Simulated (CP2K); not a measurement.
# Inner-shell spectrum of pyridine

Where do the core excitations of pyridine lie (C K edge), and which settings decide that?

Main program and level: CP2K 2026.2; linear-response TDDFT with core-valence separation, all-electron GAPW.

## 1. Set-up

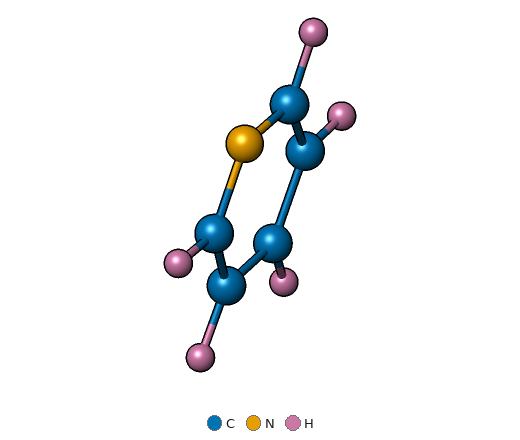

Start, viewed from a free direction; carbon blue, nitrogen orange, hydrogen pink.

Bond lengths: C1–C2 1.391 Å, C2–C3 1.386 Å, C3–N4 1.351 Å, N4–C5 1.351 Å, C1–C6 1.391 Å, C5–C6 1.386 Å, C1–H7 1.086 Å, C2–H8 1.084 Å, C3–H9 1.086 Å, C5–H10 1.086 Å, C6–H11 1.084 Å. Angles: C1–C2–C3 118.2°, C1–C2–H8 121.1°, C3–C2–H8 120.7°, C2–C1–C6 119.3°, C2–C1–H7 120.3°, C6–C1–H7 120.3°, C2–C3–N4 123.8°, C2–C3–H9 121.0°, N4–C3–H9 115.2°, C3–N4–C5 116.6°, N4–C5–C6 123.8°, N4–C5–H10 115.2°, C6–C5–H10 121.0°, C1–C6–C5 118.2°.

## 2. Relaxing the start structure

The start structure is a rough guess, built from the bonding pattern.

run.inp

```
&GLOBAL
  PROJECT mol
  RUN_TYPE GEO_OPT
  PRINT_LEVEL LOW
  PREFERRED_DIAG_LIBRARY SCALAPACK
&END GLOBAL
&MOTION
  &GEO_OPT
    OPTIMIZER BFGS
    MAX_ITER 60
    MAX_FORCE 6.0E-4
    MAX_DR 6.0E-3
    RMS_DR 3.0E-3
  &END GEO_OPT
&END MOTION
&FORCE_EVAL
  &DFT
    BASIS_SET_FILE_NAME BASIS_MOLOPT_UZH
    POTENTIAL_FILE_NAME POTENTIAL_UZH
    CHARGE 0
    &MGRID
      CUTOFF 320
      REL_CUTOFF 40
    &END MGRID
    &SCF
      EPS_SCF 1.0E-6
      MAX_SCF 60
    &END SCF
    &XC
      &XC_FUNCTIONAL PBE
      &END XC_FUNCTIONAL
    &END XC
  &END DFT
  &SUBSYS
    &CELL
      ABC 12 12 12
      PERIODIC XYZ
    &END CELL
    &TOPOLOGY
      &CENTER_COORDINATES
      &END CENTER_COORDINATES
    &END TOPOLOGY
    &COORD
      C    -0.389900    1.117600    0.020600
      C    -1.280700    0.066000   -0.167600
      C    -0.776900   -1.224900   -0.184300
      N     0.531400   -1.523000   -0.028100
      C     1.372200   -0.481300    0.152800
      C     0.963700    0.842600    0.184400
      H    -0.747600    2.143000    0.039600
      H    -2.341500    0.247000   -0.298200
      H    -1.431900   -2.079300   -0.328000
      H     2.418100   -0.747300    0.275800
      H     1.683300    1.639500    0.333000
    &END COORD
    &KIND C
      BASIS_SET TZV2P-MOLOPT-PBE-GTH-q4
      POTENTIAL GTH-PBE-q4
    &END KIND
    &KIND N
      BASIS_SET TZV2P-MOLOPT-PBE-GTH-q5
      POTENTIAL GTH-PBE-q5
    &END KIND
    &KIND H
      BASIS_SET TZV2P-MOLOPT-PBE-GTH-q1
      POTENTIAL GTH-PBE-q1
    &END KIND
  &END SUBSYS
&END FORCE_EVAL
```

Command:

```
OMP_NUM_THREADS=4 cp2k.psmp -i run.inp -o run.out
```

Numbers of over 12 decimals in the logs are rounded to 6 here.

Output:

```text
 [... set-up and first SCF ...]
    16 DIIS/Diag.  0.17E-06    0.8     0.00000025       -41.3395705437 -1.18E-11
  *** SCF run converged in    16 steps ***
  Electronic density on regular grids:        -29.9999999999        0.0000000001
  Core density on regular grids:               29.9999999978       -0.0000000022
  Total charge density on r-space grids:       -0.0000000021
  Total charge density g-space grids:          -0.0000000021
  Overlap energy of the core charge distribution:               2.98383e-06
[...]
Total charge density on r-space grids:       -0.0000000020
  Total charge density g-space grids:          -0.0000000020
  Overlap energy of the core charge distribution:               2.54817e-06
  Self energy of the core charge distribution:                -98.537611
  Core Hamiltonian energy:                                     30.538114
  Hartree energy:                                              39.630536
  Exchange-correlation energy:                                -12.971116
  Total energy:                                               -41.340074
 ENERGY| Total FORCE_EVAL ( QS ) energy [hartree]            -41.340074
```

It took 61 s on 4 threads of Arm Neoverse V1, shared host; peak memory 1.1 GiB.

The optimisation converged. Bond lengths (Å): C1–C2 1.396, C1–C6 1.396, C2–C3 1.398, C3–N4 1.345, N4–C5 1.345, C5–C6 1.398, C–H 1.090 to 1.093.

## 3. C K edge, PBEh(45%), aug-cc-pVDZ

One atom of each bonding pattern is excited: C1 (bonded to 2 C and H), C2 (bonded to 2 C and H), counted 2 times and C3 (bonded to C, N and H), counted 2 times.

run.inp

```
&GLOBAL
  PROJECT mol
  RUN_TYPE ENERGY
  PRINT_LEVEL LOW
  PREFERRED_DIAG_LIBRARY SCALAPACK
&END GLOBAL
&FORCE_EVAL
  &DFT
    BASIS_SET_FILE_NAME EMSL_BASIS_SETS
    POTENTIAL_FILE_NAME POTENTIAL
    AUTO_BASIS RI_XAS MEDIUM
    CHARGE 0
    &MGRID
      CUTOFF 300
      REL_CUTOFF 50
      NGRIDS 5
    &END MGRID
    &QS
      METHOD GAPW
    &END QS
    &POISSON
      PERIODIC NONE
      PSOLVER WAVELET
    &END POISSON
    &SCF
      SCF_GUESS ATOMIC
      EPS_SCF 1.0E-07
      MAX_SCF 60
    &END SCF
    &XC
      &XC_FUNCTIONAL
        &HYB_GGA_XC_PBEH
          _BETA 0.45
        &END HYB_GGA_XC_PBEH
      &END XC_FUNCTIONAL
      &HF
        FRACTION 0.45
        &MEMORY
          MAX_MEMORY 6000
        &END MEMORY
      &END HF
    &END XC
    &XAS_TDP
      &DONOR_STATES
        DEFINE_EXCITED BY_INDEX
        ATOM_LIST 1 2 3
        STATE_TYPES 1s 1s 1s
        N_SEARCH 6
        LOCALIZE
      &END DONOR_STATES
      TAMM_DANCOFF T
      N_EXCITED 30
      GRID C 150 200
      &KERNEL
        RI_REGION 3
        &XC_FUNCTIONAL
          &HYB_GGA_XC_PBEH
            _BETA 0.45
          &END HYB_GGA_XC_PBEH
        &END XC_FUNCTIONAL
        &EXACT_EXCHANGE
          FRACTION 0.45
        &END EXACT_EXCHANGE
      &END KERNEL
    &END XAS_TDP
    &LOCALIZE
    &END LOCALIZE
  &END DFT
  &SUBSYS
    &CELL
      ABC 13 13 13
      PERIODIC NONE
    &END CELL
    &TOPOLOGY
      &CENTER_COORDINATES
      &END CENTER_COORDINATES
    &END TOPOLOGY
    &COORD
      C    -0.393634    1.131456    0.021963
      C    -1.280403    0.069620   -0.165841
      C    -0.771715   -1.232532   -0.185889
      N     0.531792   -1.526382   -0.033727
      C     1.371873   -0.491589    0.149846
      C     0.962711    0.844851    0.185702
      H    -0.752874    2.160353    0.041619
      H    -2.348457    0.241681   -0.297048
      H    -1.439222   -2.086141   -0.329720
      H     2.426428   -0.750235    0.276346
      H     1.693501    1.638918    0.336750
    &END COORD
    &KIND C
      BASIS_SET aug-cc-pVDZ
      POTENTIAL ALL
    &END KIND
    &KIND N
      BASIS_SET aug-cc-pVDZ
      POTENTIAL ALL
    &END KIND
    &KIND H
      BASIS_SET aug-cc-pVDZ
      POTENTIAL ALL
    &END KIND
  &END SUBSYS
&END FORCE_EVAL
```

Output:

```text
[banner, memory and clock lines left out]
 [... set-up lines ...]
 [... banner ...]
 TOTAL NUMBERS AND MAXIMUM NUMBERS
  Total number of            - Atomic kinds:                                   3
                             - Atoms:                                         11
                             - Shell sets:                                    73
                             - Shells:                                        79
                             - Primitive Cartesian functions:                137
                             - Cartesian basis functions:                    195
                             - Spherical basis functions:                    183
  Maximum angular momentum of the orbital basis functions:                     2
 SCF PARAMETERS         Density guess:                                    ATOMIC
                        max_scf:                                              60
                        max_scf_history:                                       0
                        max_diis:                                              4
                        eps_scf:                                        1.00E-07
                        eps_scf_history:                                0.00E+00
                        eps_diis:                                       1.00E-01
                        eps_eigval:                                     1.00E-05
                        level_shift [a.u.]:                             0.000000
                        Mixing method:                           DIRECT_P_MIXING
                        No outer SCF
 Extrapolation method: initial_guess
 Number of electrons:                                                         42
 Number of occupied orbitals:                                                 21
 Number of molecular orbitals:                                                21
 Number of orbital functions:                                                183
 Number of independent orbital functions:                                    183
 SCF WAVEFUNCTION OPTIMIZATION
  Step     Update method      Time    Convergence         Total energy    Change
     1 P_Mix/Diag. 0.40E+00    8.6     1.26892652      -249.8799438905 -2.50E+02
     2 P_Mix/Diag. 0.40E+00    1.9     0.73696568      -248.9198859075  9.60E-01
     3 P_Mix/Diag. 0.40E+00    1.9     0.44156957      -248.4830921144  4.37E-01
     4 P_Mix/Diag. 0.40E+00    1.9     0.26418143      -248.2740256645  2.09E-01
     5 P_Mix/Diag. 0.40E+00    2.0     0.15743732      -248.1682909881  1.06E-01
     6 P_Mix/Diag. 0.40E+00    2.0     0.09858200      -248.1121602965  5.61E-02
     7 DIIS/Diag.  0.26E-02    2.0     0.08478431      -248.0812002455  3.10E-02
     8 DIIS/Diag.  0.29E-03    2.0     0.00058188      -248.0388345807  4.24E-02
     9 DIIS/Diag.  0.11E-03    2.0     0.00046280      -248.0388348525 -2.72E-07
    10 DIIS/Diag.  0.76E-04    2.0     0.00040636      -248.0388348633 -1.08E-08
    11 DIIS/Diag.  0.24E-04    2.0     0.00007207      -248.0388348801 -1.69E-08
    12 DIIS/Diag.  0.45E-05    2.0     0.00000435      -248.0388348811 -9.50E-10
    13 DIIS/Diag.  0.32E-05    2.0     0.00000418      -248.0388348811 -3.35E-11
    14 DIIS/Diag.  0.11E-05    1.9     0.00000077      -248.0388348811 -7.62E-12
    15 DIIS/Diag.  0.73E-06    2.0     0.00000053      -248.0388348811 -1.08E-12
    16 DIIS/Diag.  0.97E-07    2.0     0.00000022      -248.0388348811 -1.99E-13
    17 DIIS/Diag.  0.54E-07    2.0     0.00000005      -248.0388348811 -1.99E-13
  *** SCF run converged in    17 steps ***
  Electronic density on regular grids:        -30.8078724442       11.1921275558
  Core density on regular grids:               42.0000000000       -0.0000000000
  Hard and soft densities (Lebedev):         -230.8239911561     -219.6318632464
  Total Rho_soft + Rho1_hard - Rho1_soft      -42.0000003539
  Total charge density (r-space):              -0.0000003539
  Total Rho_soft + Rho0_soft (g-space):        -0.0000004136
  Overlap energy of the core charge distribution:               9.68737e-06
  Self energy of the core charge distribution:               -200.415680
  Core Hamiltonian energy:                                    -41.801271
  Hartree energy:                                              78.932846
  Exchange-correlation energy:                                 -7.966243
  Hartree-Fock Exchange energy:                               -15.414039
  GAPW| Exc from hard and soft atomic rho1:                   -12.201801
  GAPW| local Eh = 1 center integrals:                        -49.172657
  Total energy:                                              -248.038835
  !===========================================================================!
  !                              XAS TDP                                      !
  !    Starting TDDFPT driven X-rays absorption spectroscopy calculations     !
  !===========================================================================!
  # Create and initialize the XAS_TDP environment
 LOCALIZE| The spread relative to a set of orbitals is computed
 LOCALIZE| Orbitals to be localized: Those with index between          1 and        6
 LOCALIZE| Spread defined by the Berry phase operator
 LOCALIZE| Optimal unitary transformation generated by Jacobi algorithm
  XAS_TDP| Reference calculation: Restricted Closed-Shell Kohn-Sham
  XAS_TDP| Tamm-Dancoff Approximation (TDA): On
  XAS_TDP| Transition Dipole Representation: VELOCITY
  XAS_TDP| EPS_PGF_XAS: 1.0E-05 (= EPS_PGF_ORB)
  XAS_TDP| EPS_FILTER: 1.0E-10
  XAS_TDP| Radial Grid(s) Info: Kind,  na,  nr
                                   C, 150, 200
  XAS_TDP| RI Region's Radius:  3.00 Ang
  XAS_TDP| XC Kernel Functional(s) used for the kernel:
 [... set-up lines ...]
  XAS_TDP| Exact Exchange Kernel: Yes
  EXACT_EXCHANGE| Scale: 0.450
  EXACT_EXCHANGE| Potential : Coulomb
  EXACT_EXCHANGE| EPS_SCREENING: 1.0E-08
  XAS_TDP| Overlap matrix occupation:  1.00
  # Localizing core orbitals for better identification
    Spread Functional     sum_in -w_i ln(|z_in|^2)    sum_in w_i(1-|z_in|^2)
                          sum_in w_i(1-|z_in|^2)/n
    Initial Spread (Berry) :                 5.3039269264        5.1483583482
                                             0.8580597247
    Localization by iterative Jacobi rotation
    Localization  for spin   1 converged in      3 iterations
    Spread Functional     sum_in -w_i ln(|z_in|^2)    sum_in w_i(1-|z_in|^2)
                          sum_in w_i(1-|z_in|^2)/n
    Total Spread (Berry) :                   0.5630730781        0.5624904718
                                             0.0937484120
  # Diagonalize localized MOs wrt the KS matrix in the subspace of each excited
    atom for better donor state identification.
  # Assign the relevant subset of the    6  lowest energy MOs to excited atoms
                    Associated    Associated        Distance to   MO spread (Ang^2)
  Spin  MO index    atom index     atom kind    MO center (Ang)   -w_i ln(|z_ij|^2)
     1         3             3             C          6.010E-05           2.756E-02
     1         4             1             C          3.010E-06           2.757E-02
     1         6             2             C          7.801E-06           2.757E-02
  # Integrating the xc kernel on the atomic grids ...
      Excited atom, natoms in RI_REGION:
                 1                    9
                 2                    9
                 3                    8
  # Computing the RI 3-center Coulomb integrals ...
  # Computing the RI 3-center Exchange integrals for batch    1(/   2) of 2 atoms of kind: C
  # Start of calculations for donor state of type 1s for atom   2 of kind C
    The following localized MO(s) have been associated with the donor state(s)
    based on the overlap with the components of a minimal STO basis:
                                             Spin   MO index     overlap(sum)
                                                1          6          0.98052
    The next best overlap for spin 1 is 0.00000 for MO with index    1
    Mulliken population analysis retricted to the associated MO(s) yields:
                                                  Spin  MO index     charge
                                                     1         6      0.979
    Calculations done:
    First singlet XAS excitation energy (eV):                281.428325
  # Start of calculations for donor state of type 1s for atom   3 of kind C
    The following localized MO(s) have been associated with the donor state(s)
    based on the overlap with the components of a minimal STO basis:
                                             Spin   MO index     overlap(sum)
                                                1          3          0.98550
    The next best overlap for spin 1 is 0.00000 for MO with index    1
    Mulliken population analysis retricted to the associated MO(s) yields:
                                                  Spin  MO index     charge
                                                     1         3      0.985
    Calculations done:
    First singlet XAS excitation energy (eV):                281.693254
  # Computing the RI 3-center Exchange integrals for batch    2(/   2) of 1 atoms of kind: C
  # Start of calculations for donor state of type 1s for atom   1 of kind C
    The following localized MO(s) have been associated with the donor state(s)
    based on the overlap with the components of a minimal STO basis:
                                             Spin   MO index     overlap(sum)
                                                1          4          0.97956
    The next best overlap for spin 1 is 0.00000 for MO with index    1
    Mulliken population analysis retricted to the associated MO(s) yields:
                                                  Spin  MO index     charge
                                                     1         4      0.978
    Calculations done:
    First singlet XAS excitation energy (eV):                281.200745
  !===========================================================================!
  !     End of TDDFPT driven X-rays absorption spectroscopy calculations      !
  !===========================================================================!
 ENERGY| Total FORCE_EVAL ( QS ) energy [hartree]           -248.038835
```

The job ended after 51 s (4 threads; peak memory 2.1 GiB; 2.4 min of CPU time).

183 basis functions. The leading line of an atom is its first one with 35 % of the strongest within 2.5 eV of its lowest line over the strength cut. The first lines with a strength over 0.0015, states within 0.01 eV together:

| atom | energy (eV) | states | strength, one atom |
| --- | --- | --- | --- |
| C1 (bonded to 2 C and H) | 281.20 | 1 | 0.0547 |
|  | 284.58 | 1 | 0.0114 |
|  | 285.87 | 1 | 0.0032 |
|  | 286.39 | 1 | 0.0031 |
|  | 286.45 | 1 | 0.0023 |
|  | 287.37 | 1 | 0.0057 |
|  | 287.46 | 1 | 0.0048 |
| C2 (bonded to 2 C and H), 2 alike | 281.43 | 1 | 0.0505 |
|  | 284.31 | 1 | 0.0113 |
|  | 285.40 | 1 | 0.0018 |
|  | 286.04 | 1 | 0.0044 |
|  | 286.10 | 1 | 0.0030 |
|  | 287.08 | 1 | 0.0060 |
|  | 287.26 | 1 | 0.0020 |
| C3 (bonded to C, N and H), 2 alike | 281.69 | 1 | 0.0561 |
|  | 285.20 | 1 | 0.0106 |
|  | 286.09 | 1 | 0.0034 |
|  | 286.82 | 1 | 0.0019 |
|  | 286.85 | 1 | 0.0027 |
|  | 287.95 | 1 | 0.0032 |
|  | 287.97 | 1 | 0.0084 |

On this uncorrected scale the thresholds (GW2X ionisation energy less its shift, from the run below) lie at C1 286.7, C2 286.4 and C3 287.1 eV; lines above them are discretised continuum.

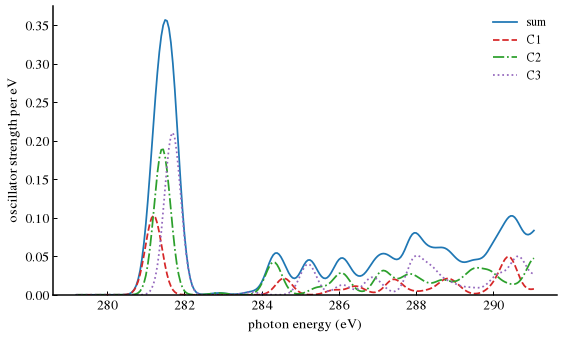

The C K spectrum of all atoms, Gaussian full width 0.5 eV.

[end of part 1 of 3]

[Banner, clock and machine lines of the logs are left out without a mark of their own.]

[Logs are printed without paths, hosts, clocks, repeated set-up lines and the standing remarks that a program may print on its own settings, such as how far it seeks lower states.]

[Hosts, paths, dates, database ids (printed as entryN), source tags and the programs' standing remarks are cut or masked in the printed files.]
